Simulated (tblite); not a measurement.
# Geometry relaxation of C4H10OSi (part 1 of 2)

System: C4H10OSi, SMILES C=CCC[SiH2]O.
Method: GFN2-xTB geometry optimisation, gas phase (tblite 0.8.0).

It belongs to a series of runs on one base structure; here: constitutional isomer.

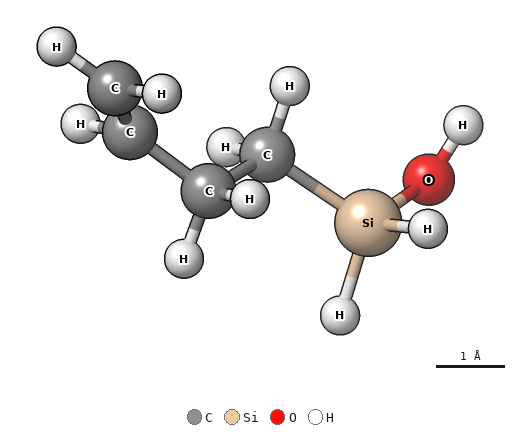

**Figure 1.** The starting structure (ball-and-stick view, seen at a tilt). Bond lengths as drawn: C–C 1.35 to 1.53 Å, C–H 1.08 to 1.11 Å, C–Si 1.86 Å, H–O 0.98 Å, H–Si 1.49 Å and O–Si 1.66 Å.

**Input file**
```
{"job": {"kind": "relax", "xc": "GFN2-xTB", "basis": "xTB"}, "charge": 0, "multiplicity": 1}
C      2.966800    -0.044300     0.231300
C      1.847300    -0.712700    -0.113100
C      0.614700    -0.079900    -0.640900
C     -0.581200    -0.288300     0.290600
Si    -2.191200     0.463300    -0.267400
O     -3.440500     0.203900     0.788700
H      3.832600    -0.558500     0.609300
H      3.027200     1.042700     0.140200
H      1.847600    -1.803400     0.007800
H      0.762500     0.996400    -0.801600
H      0.391600    -0.514000    -1.630700
H     -0.345200     0.112200     1.289500
H     -0.746600    -1.370500     0.450100
H     -2.564800    -0.088900    -1.597600
H     -2.022600     1.939000    -0.397700
H     -3.405600     0.712000     1.630100
```

The first line tells a small driver script what to run in tblite; the rest is the geometry in Å.

Launch command:
```bash
OMP_NUM_THREADS=1 python <driver script> task.json out
```

**What the program printed**
```
step      E/eV     max force
  0    -529.62951    1.846
  1    -529.70498    1.413
  2    -529.73120    0.484
  3    -529.74145    0.293
  4    -529.75157    0.260
  5    -529.75908    0.267
  6    -529.76850    0.265
  7    -529.77375    0.151
  8    -529.77721    0.130
  9    -529.77940    0.130
 10    -529.78098    0.125
 11    -529.78244    0.094
 12    -529.78403    0.115
 13    -529.78548    0.097
 14    -529.78649    0.068
 15    -529.78712    0.067
 16    -529.78770    0.065
 17    -529.78836    0.068
 18    -529.78896    0.058
 19    -529.78938    0.050
 20    -529.78969    0.042
 21    -529.78994    0.039
 22    -529.79014    0.039
 23    -529.79029    0.037
 24    -529.79044    0.036
 25    -529.79065    0.040
 26    -529.79087    0.041
 27    -529.79106    0.028
 28    -529.79118    0.029
 29    -529.79130    0.031
 30    -529.79146    0.042
 31    -529.79165    0.043
 32    -529.79182    0.034
 33    -529.79195    0.025
 34    -529.79205    0.030
 35    -529.79215    0.038
 36    -529.79224    0.026
 37    -529.79234    0.018
 38    -529.79238    0.020
 39    -529.79243    0.022
 40    -529.79248    0.021
 41    -529.79254    0.019
 42    -529.79260    0.019
 43    -529.79263    0.012
 44    -529.79264    0.013
 45    -529.79266    0.012
 46    -529.79269    0.013
 47    -529.79272    0.015
 48    -529.79275    0.018
 49    -529.79278    0.018
 50    -529.79281    0.016
 51    -529.79284    0.017
 52    -529.79287    0.011
 53    -529.79289    0.009
```

**Trajectory as extended XYZ (Å, eV, eV/Å), 30 of the 54 frames kept, from step=0 to step=53**
```
16
Properties=species:S:1:pos:R:3:forces:R:3 step=0 energy=-529.62951
C     2.9668   -0.0443    0.2313   -1.3720  -0.3230  -0.4320
C     1.8473   -0.7127   -0.1131    1.7130   0.3530   0.5920
C     0.6147   -0.0799   -0.6409   -0.3550   0.1680  -0.3990
C    -0.5812   -0.2883    0.2906    0.3650  -0.7020   0.7300
Si   -2.1912    0.4633   -0.2674   -1.0490   0.6980  -0.6420
O    -3.4405    0.2039    0.7887    0.6940   0.6960   0.5260
H     3.8326   -0.5585    0.6093    0.0060   0.0620   0.0020
H     3.0272    1.0427    0.1402    0.0020  -0.5070   0.0320
H     1.8476   -1.8034    0.0078   -0.1730   0.4610  -0.0950
H     0.7625    0.9964   -0.8016    0.0680  -0.1890   0.1230
H     0.3916   -0.5140   -1.6307   -0.0490   0.0440   0.2710
H    -0.3452    0.1122    1.2895    0.1850  -0.0910  -0.2070
H    -0.7466   -1.3705    0.4501    0.2190   0.2820  -0.0850
H    -2.5648   -0.0889   -1.5976   -0.0890   0.0820   0.5550
H    -2.0226    1.9390   -0.3977   -0.0250  -0.3200   0.0460
H    -3.4056    0.7120    1.6301   -0.1390  -0.7140  -1.0160
16
Properties=species:S:1:pos:R:3:forces:R:3 step=2 energy=-529.73120
C     2.9567   -0.0429    0.2285   -0.1690  -0.2810  -0.0060
C     1.8643   -0.7132   -0.1074    0.0820   0.3600  -0.0530
C     0.6105   -0.0786   -0.6456    0.0620  -0.1200   0.1880
C    -0.5756   -0.3011    0.3042   -0.1850   0.1470  -0.1130
Si   -2.2128    0.4793   -0.2814    0.1260   0.1640  -0.1170
O    -3.4233    0.2164    0.7929    0.2310  -0.0760  -0.4180
H     3.8292   -0.5547    0.6079   -0.0510   0.1050  -0.0120
H     3.0264    1.0291    0.1407   -0.0200  -0.0320  -0.0230
H     1.8436   -1.7909    0.0055   -0.0870   0.0590  -0.0230
H     0.7640    0.9925   -0.7984    0.0310  -0.0510   0.0890
H     0.3900   -0.5137   -1.6247   -0.0830  -0.0490   0.0630
H    -0.3392    0.1102    1.2860    0.2130  -0.0210   0.0640
H    -0.7408   -1.3666    0.4485    0.1330  -0.1730   0.0140
H    -2.5684   -0.0873   -1.5837   -0.2130  -0.0310   0.2240
H    -2.0233    1.9319   -0.3968   -0.0020   0.0050  -0.0150
H    -3.4090    0.6985    1.6124   -0.0680  -0.0060   0.1370
16
Properties=species:S:1:pos:R:3:forces:R:3 step=4 energy=-529.75157
C     2.9551   -0.0476    0.2300   -0.1000   0.0440  -0.0360
C     1.8628   -0.7053   -0.1108    0.0080  -0.0700   0.0480
C     0.6115   -0.0823   -0.6387   -0.1350   0.0920  -0.0650
C    -0.5822   -0.2983    0.3031    0.0950  -0.0600   0.0710
Si   -2.2086    0.4912   -0.2911    0.2580   0.0000   0.0310
O    -3.4089    0.2182    0.7786   -0.0050   0.0280  -0.0110
H     3.8262   -0.5491    0.6073    0.0940  -0.0480   0.0530
H     3.0250    1.0227    0.1397   -0.0050   0.0630  -0.0190
H     1.8380   -1.7827    0.0035   -0.0720   0.0040  -0.0190
H     0.7658    0.9885   -0.7928    0.0090  -0.0130   0.0650
H     0.3855   -0.5163   -1.6191   -0.0470  -0.0330   0.0850
H    -0.3271    0.1082    1.2876    0.0770  -0.0480  -0.0400
H    -0.7325   -1.3729    0.4486    0.0560   0.0500  -0.0110
H    -2.5814   -0.0892   -1.5695   -0.2330  -0.0890   0.0160
H    -2.0232    1.9324   -0.3977    0.0450   0.2220  -0.0560
H    -3.4135    0.6915    1.6099   -0.0440  -0.1390  -0.1120
16
Properties=species:S:1:pos:R:3:forces:R:3 step=5 energy=-529.75908
C     2.9528   -0.0487    0.2303    0.0260   0.1000  -0.0040
C     1.8615   -0.7032   -0.1116   -0.0690  -0.1300   0.0480
C     0.6092   -0.0822   -0.6367   -0.0900   0.0800  -0.0840
C    -0.5833   -0.2983    0.3042    0.1980  -0.1000   0.1060
Si   -2.2012    0.4971   -0.2951    0.1830  -0.0400   0.0760
O    -3.4018    0.2196    0.7709   -0.0600   0.0280   0.0350
H     3.8265   -0.5473    0.6080    0.0580  -0.0550   0.0380
H     3.0242    1.0207    0.1388   -0.0060   0.0990  -0.0180
H     1.8337   -1.7785    0.0021   -0.0600  -0.0770  -0.0070
H     0.7668    0.9863   -0.7887   -0.0060   0.0550   0.0340
H     0.3822   -0.5183   -1.6145   -0.0470  -0.0290   0.0380
H    -0.3194    0.1062    1.2875    0.0290  -0.0440  -0.0330
H    -0.7272   -1.3750    0.4484    0.0150   0.0890  -0.0120
H    -2.5929   -0.0920   -1.5620   -0.2080  -0.0870  -0.0250
H    -2.0222    1.9373   -0.3994    0.0670   0.2490  -0.0690
H    -3.4167    0.6851    1.6065   -0.0280  -0.1370  -0.1240
16
Properties=species:S:1:pos:R:3:forces:R:3 step=7 energy=-529.77375
C     2.9494   -0.0486    0.2308    0.0910   0.0740   0.0140
C     1.8566   -0.7017   -0.1112    0.0000  -0.1010   0.0380
C     0.6038   -0.0800   -0.6345    0.1230   0.0140  -0.0540
C    -0.5762   -0.3014    0.3105    0.1450  -0.0120   0.0420
Si   -2.1788    0.5089   -0.3007   -0.0700  -0.0110   0.0430
O    -3.3888    0.2225    0.7518   -0.0940  -0.0150  -0.0270
H     3.8279   -0.5450    0.6107   -0.0570  -0.0170  -0.0070
H     3.0219    1.0217    0.1358   -0.0130   0.0600  -0.0090
H     1.8211   -1.7754   -0.0010   -0.0210  -0.1340   0.0200
H     0.7684    0.9861   -0.7785   -0.0390   0.1180  -0.0420
H     0.3720   -0.5242   -1.6044   -0.0360   0.0090  -0.0680
H    -0.3005    0.0999    1.2879   -0.0050  -0.0080   0.0830
H    -0.7152   -1.3768    0.4478   -0.0460   0.0280   0.0090
H    -2.6284   -0.1019   -1.5451   -0.0680  -0.0050   0.0410
H    -2.0159    1.9594   -0.4069    0.0940   0.0640  -0.0690
H    -3.4250    0.6655    1.5954   -0.0040  -0.0650  -0.0140
16
Properties=species:S:1:pos:R:3:forces:R:3 step=9 energy=-529.77940
C     2.9502   -0.0460    0.2307   -0.0130  -0.0370  -0.0050
C     1.8576   -0.7056   -0.1085    0.0660   0.0130  -0.0300
C     0.6085   -0.0780   -0.6370    0.0690  -0.0140   0.0100
C    -0.5666   -0.3019    0.3142   -0.0410   0.0790  -0.0230
Si   -2.1734    0.5120   -0.2996   -0.0530   0.0370  -0.0010
O    -3.3909    0.2223    0.7436   -0.0610  -0.0070  -0.0510
H     3.8261   -0.5456    0.6118   -0.0320   0.0150   0.0060
H     3.0204    1.0260    0.1341   -0.0170  -0.0200  -0.0070
H     1.8157   -1.7821   -0.0007    0.0160  -0.0160   0.0250
H     0.7668    0.9922   -0.7776   -0.0080   0.0050  -0.0510
H     0.3666   -0.5252   -1.6047    0.0110   0.0510  -0.0300
H    -0.2941    0.0972    1.2932    0.0190  -0.0060   0.0720
H    -0.7138   -1.3759    0.4482   -0.0190   0.0060   0.0100
H    -2.6447   -0.1056   -1.5369   -0.0040   0.0310   0.0860
H    -2.0079    1.9703   -0.4138    0.0760  -0.0950  -0.0450
H    -3.4282    0.6549    1.5914   -0.0090  -0.0440   0.0340
16
Properties=species:S:1:pos:R:3:forces:R:3 step=11 energy=-529.78244
C     2.9510   -0.0455    0.2305   -0.0310  -0.0400  -0.0090
C     1.8613   -0.7088   -0.1092   -0.0090   0.0260  -0.0550
C     0.6144   -0.0771   -0.6384   -0.0770   0.0090   0.0210
C    -0.5629   -0.2980    0.3157   -0.0530   0.0350   0.0070
Si   -2.1743    0.5152   -0.2981    0.0240  -0.0060   0.0260
O    -3.3973    0.2223    0.7375   -0.0380   0.0340  -0.0060
H     3.8236   -0.5455    0.6131    0.0390   0.0060   0.0340
H     3.0184    1.0269    0.1329   -0.0120  -0.0410  -0.0080
H     1.8144   -1.7868    0.0013    0.0350   0.0570   0.0130
H     0.7655    0.9957   -0.7811    0.0370  -0.0610  -0.0290
H     0.3651   -0.5219   -1.6070    0.0370   0.0500   0.0160
H    -0.2904    0.0954    1.3001    0.0100  -0.0110  -0.0220
H    -0.7149   -1.3735    0.4489   -0.0010   0.0580  -0.0070
H    -2.6531   -0.1055   -1.5278   -0.0030   0.0110   0.0340
H    -1.9981    1.9700   -0.4207    0.0580  -0.0680  -0.0300
H    -3.4303    0.6458    1.5909   -0.0160  -0.0600   0.0140
16
Properties=species:S:1:pos:R:3:forces:R:3 step=13 energy=-529.78548
C     2.9507   -0.0476    0.2301    0.0080   0.0020  -0.0020
C     1.8632   -0.7103   -0.1140   -0.0760   0.0050   0.0020
C     0.6155   -0.0757   -0.6381   -0.0940   0.0230  -0.0050
C    -0.5624   -0.2914    0.3183    0.0120  -0.0340   0.0300
Si   -2.1739    0.5189   -0.2950    0.0280  -0.0570   0.0390
O    -3.4058    0.2253    0.7288   -0.0170   0.0610   0.0290
H     3.8230   -0.5444    0.6169    0.0410  -0.0030   0.0260
H     3.0152    1.0244    0.1307    0.0030  -0.0210  -0.0080
H     1.8151   -1.7873    0.0042    0.0240   0.0480  -0.0120
H     0.7673    0.9954   -0.7864    0.0580  -0.0230   0.0060
H     0.3654   -0.5151   -1.6081    0.0070   0.0030   0.0100
H    -0.2846    0.0925    1.3060   -0.0050   0.0170  -0.0630
H    -0.7156   -1.3669    0.4491   -0.0090   0.0390  -0.0120
H    -2.6640   -0.1049   -1.5142   -0.0020  -0.0220  -0.0400
H    -1.9826    1.9654   -0.4308    0.0440   0.0240  -0.0170
H    -3.4344    0.6304    1.5913   -0.0210  -0.0600   0.0170
16
Properties=species:S:1:pos:R:3:forces:R:3 step=15 energy=-529.78712
C     2.9502   -0.0496    0.2296    0.0080   0.0110   0.0010
C     1.8611   -0.7096   -0.1162   -0.0210   0.0080   0.0470
C     0.6121   -0.0741   -0.6378    0.0160   0.0050  -0.0160
C    -0.5623   -0.2890    0.3205    0.0120  -0.0220  -0.0060
Si   -2.1725    0.5183   -0.2917   -0.0180  -0.0090  -0.0120
O    -3.4112    0.2301    0.7246   -0.0090   0.0440   0.0090
H     3.8244   -0.5437    0.6201   -0.0160   0.0010  -0.0060
H     3.0137    1.0219    0.1291    0.0140   0.0030  -0.0050
H     1.8167   -1.7850    0.0050   -0.0060  -0.0010  -0.0200
H     0.7716    0.9943   -0.7889    0.0310   0.0280   0.0200
H     0.3656   -0.5113   -1.6085   -0.0290  -0.0240  -0.0120
H    -0.2813    0.0923    1.3063    0.0020   0.0400  -0.0150
H    -0.7165   -1.3623    0.4487   -0.0100  -0.0350   0.0030
H    -2.6699   -0.1058   -1.5087    0.0140  -0.0220  -0.0340
H    -1.9715    1.9635   -0.4373    0.0300   0.0120  -0.0040
H    -3.4379    0.6188    1.5937   -0.0190  -0.0390   0.0510
16
Properties=species:S:1:pos:R:3:forces:R:3 step=16 energy=-529.78770
C     2.9501   -0.0501    0.2294   -0.0040   0.0070   0.0030
C     1.8596   -0.7089   -0.1155    0.0170   0.0100   0.0400
C     0.6109   -0.0734   -0.6382    0.0500  -0.0050  -0.0110
C    -0.5621   -0.2890    0.3211   -0.0070  -0.0030  -0.0240
Si   -2.1724    0.5174   -0.2908   -0.0290   0.0220  -0.0340
O    -3.4132    0.2330    0.7239   -0.0060   0.0340  -0.0020
H     3.8247   -0.5435    0.6211   -0.0320   0.0020  -0.0140
H     3.0137    1.0212    0.1284    0.0170   0.0130  -0.0040
H     1.8172   -1.7841    0.0046   -0.0180  -0.0170  -0.0150
H     0.7741    0.9945   -0.7891    0.0110   0.0290   0.0200
H     0.3650   -0.5108   -1.6089   -0.0310  -0.0220  -0.0100
H    -0.2804    0.0935    1.3056    0.0050   0.0380   0.0020
H    -0.7171   -1.3617    0.4486   -0.0020  -0.0510   0.0100
H    -2.6709   -0.1067   -1.5084    0.0200  -0.0150  -0.0170
H    -1.9673    1.9633   -0.4393    0.0220  -0.0110   0.0000
H    -3.4396    0.6142    1.5961   -0.0130  -0.0310   0.0560
16
Properties=species:S:1:pos:R:3:forces:R:3 step=18 energy=-529.78896
C     2.9498   -0.0503    0.2293   -0.0220   0.0080   0.0080
C     1.8573   -0.7077   -0.1123    0.0520  -0.0040  -0.0160
C     0.6108   -0.0719   -0.6396    0.0400  -0.0150   0.0120
C    -0.5619   -0.2890    0.3212   -0.0300   0.0230  -0.0330
Si   -2.1739    0.5170   -0.2905   -0.0160   0.0430  -0.0350
O    -3.4187    0.2422    0.7223    0.0020   0.0250  -0.0050
H     3.8236   -0.5431    0.6227   -0.0280  -0.0070  -0.0130
H     3.0147    1.0204    0.1266    0.0160   0.0290  -0.0010
H     1.8173   -1.7831    0.0031   -0.0310  -0.0280   0.0040
H     0.7801    0.9962   -0.7886   -0.0300  -0.0040   0.0150
H     0.3622   -0.5104   -1.6102   -0.0030   0.0000   0.0140
H    -0.2784    0.0981    1.3038   -0.0080   0.0100  -0.0030
H    -0.7185   -1.3624    0.4490    0.0250  -0.0160   0.0160
H    -2.6724   -0.1096   -1.5083    0.0220  -0.0040   0.0100
H    -1.9557    1.9617   -0.4443    0.0030  -0.0310   0.0050
H    -3.4440    0.6009    1.6045    0.0090  -0.0270   0.0240
16
Properties=species:S:1:pos:R:3:forces:R:3 step=20 energy=-529.78969
C     2.9492   -0.0493    0.2299   -0.0050   0.0110   0.0050
C     1.8580   -0.7080   -0.1117    0.0050  -0.0160  -0.0380
C     0.6125   -0.0718   -0.6399   -0.0220  -0.0050   0.0120
C    -0.5628   -0.2881    0.3200   -0.0040   0.0030  -0.0030
Si   -2.1756    0.5189   -0.2919    0.0120  -0.0030   0.0050
O    -3.4219    0.2495    0.7208    0.0020   0.0210  -0.0020
H     3.8214   -0.5434    0.6230    0.0020  -0.0110   0.0010
H     3.0161    1.0214    0.1254    0.0060   0.0140   0.0030
H     1.8154   -1.7840    0.0025   -0.0140  -0.0070   0.0110
H     0.7820    0.9970   -0.7875   -0.0330  -0.0220   0.0090
H     0.3604   -0.5101   -1.6101    0.0190   0.0080   0.0170
H    -0.2776    0.1013    1.3023   -0.0260  -0.0050  -0.0230
H    -0.7177   -1.3630    0.4500    0.0260   0.0320   0.0090
H    -2.6727   -0.1118   -1.5074    0.0100  -0.0040   0.0000
H    -1.9481    1.9597   -0.4474   -0.0030   0.0100  -0.0010
H    -3.4462    0.5905    1.6106    0.0250  -0.0250  -0.0050
16
Properties=species:S:1:pos:R:3:forces:R:3 step=22 energy=-529.79014
C     2.9483   -0.0482    0.2305    0.0080  -0.0030  -0.0060
C     1.8590   -0.7088   -0.1138   -0.0250  -0.0010  -0.0040
C     0.6125   -0.0722   -0.6392   -0.0240   0.0030  -0.0050
C    -0.5637   -0.2873    0.3188    0.0140  -0.0120   0.0150
Si   -2.1759    0.5202   -0.2928    0.0140  -0.0170   0.0120
O    -3.4233    0.2551    0.7193   -0.0030   0.0110  -0.0050
H     3.8199   -0.5441    0.6231    0.0070  -0.0020   0.0020
H     3.0173    1.0229    0.1250   -0.0050  -0.0150   0.0060
H     1.8132   -1.7851    0.0029    0.0050   0.0130   0.0060
H     0.7806    0.9963   -0.7860   -0.0190  -0.0020   0.0030
H     0.3604   -0.5096   -1.6089    0.0120  -0.0020  -0.0090
H    -0.2787    0.1030    1.3002   -0.0230   0.0070  -0.0010
H    -0.7153   -1.3618    0.4514    0.0070   0.0140   0.0060
H    -2.6723   -0.1134   -1.5066    0.0030  -0.0030  -0.0070
H    -1.9441    1.9592   -0.4492   -0.0040   0.0270  -0.0040
H    -3.4456    0.5828    1.6140    0.0330  -0.0190  -0.0080
16
Properties=species:S:1:pos:R:3:forces:R:3 step=24 energy=-529.79044
C     2.9477   -0.0482    0.2304    0.0010  -0.0170  -0.0110
C     1.8584   -0.7089   -0.1151   -0.0080   0.0150   0.0250
C     0.6112   -0.0724   -0.6390    0.0080   0.0040  -0.0100
C    -0.5638   -0.2873    0.3187   -0.0010  -0.0010   0.0080
Si   -2.1752    0.5202   -0.2929    0.0000   0.0110  -0.0100
O    -3.4245    0.2597    0.7177   -0.0030  -0.0010  -0.0120
H     3.8193   -0.5448    0.6232   -0.0020   0.0020  -0.0030
H     3.0179    1.0230    0.1251   -0.0090  -0.0200   0.0050
H     1.8120   -1.7849    0.0035    0.0080   0.0110   0.0000
H     0.7785    0.9957   -0.7847   -0.0100   0.0190  -0.0050
H     0.3612   -0.5095   -1.6089   -0.0030  -0.0060  -0.0220
H    -0.2811    0.1050    1.2988   -0.0040   0.0170   0.0270
H    -0.7133   -1.3606    0.4529   -0.0070  -0.0250   0.0100
H    -2.6713   -0.1146   -1.5067    0.0050   0.0030   0.0010
H    -1.9417    1.9603   -0.4507   -0.0070   0.0010  -0.0020
H    -3.4428    0.5761    1.6163    0.0340  -0.0120   0.0000
16
Properties=species:S:1:pos:R:3:forces:R:3 step=26 energy=-529.79087
C     2.9473   -0.0494    0.2294   -0.0070  -0.0120  -0.0010
C     1.8565   -0.7081   -0.1151    0.0150   0.0140   0.0260
C     0.6094   -0.0723   -0.6397    0.0200   0.0050   0.0030
C    -0.5641   -0.2876    0.3194   -0.0240   0.0110  -0.0020
Si   -2.1742    0.5209   -0.2938   -0.0120   0.0290  -0.0260
O    -3.4266    0.2668    0.7147    0.0040  -0.0090  -0.0090
H     3.8183   -0.5457    0.6232   -0.0030  -0.0050  -0.0050
H     3.0179    1.0215    0.1257   -0.0060   0.0000  -0.0030
H     1.8109   -1.7836    0.0044   -0.0020  -0.0050  -0.0030
H     0.7741    0.9963   -0.7834    0.0020   0.0200  -0.0160
H     0.3622   -0.5097   -1.6105   -0.0150   0.0020  -0.0030
H    -0.2853    0.1095    1.2987    0.0180   0.0080   0.0230
H    -0.7108   -1.3605    0.4561   -0.0160  -0.0310   0.0140
H    -2.6693   -0.1163   -1.5071    0.0040   0.0090   0.0030
H    -1.9388    1.9621   -0.4530   -0.0080  -0.0270  -0.0010
H    -3.4351    0.5649    1.6197    0.0310  -0.0090   0.0000
16
Properties=species:S:1:pos:R:3:forces:R:3 step=27 energy=-529.79106
C     2.9472   -0.0500    0.2289   -0.0050  -0.0010   0.0060
C     1.8557   -0.7077   -0.1146    0.0120   0.0050   0.0150
C     0.6090   -0.0721   -0.6400    0.0070   0.0060   0.0110
C    -0.5646   -0.2876    0.3198   -0.0220   0.0090  -0.0010
Si   -2.1740    0.5218   -0.2947   -0.0090   0.0170  -0.0190
O    -3.4273    0.2696    0.7131    0.0070  -0.0090  -0.0050
H     3.8179   -0.5463    0.6230    0.0010  -0.0100  -0.0040
H     3.0177    1.0207    0.1259   -0.0020   0.0110  -0.0060
H     1.8104   -1.7831    0.0049   -0.0060  -0.0090  -0.0030
H     0.7720    0.9971   -0.7832    0.0080   0.0100  -0.0170
H     0.3625   -0.5098   -1.6114   -0.0150   0.0080   0.0140
H    -0.2869    0.1117    1.2993    0.0210  -0.0030   0.0060
H    -0.7101   -1.3611    0.4579   -0.0180  -0.0120   0.0110
H    -2.6682   -0.1167   -1.5072    0.0000   0.0080  -0.0040
H    -1.9380    1.9626   -0.4540   -0.0060  -0.0220  -0.0020
H    -3.4306    0.5599    1.6208    0.0270  -0.0090  -0.0010
```

Time and hardware: the GFN2-xTB geometry optimisation behind this (16 atoms in its input) took 0.25 s on one thread of Arm Neoverse V2, with a peak memory of 0.18 GiB. The host was shared with other jobs.
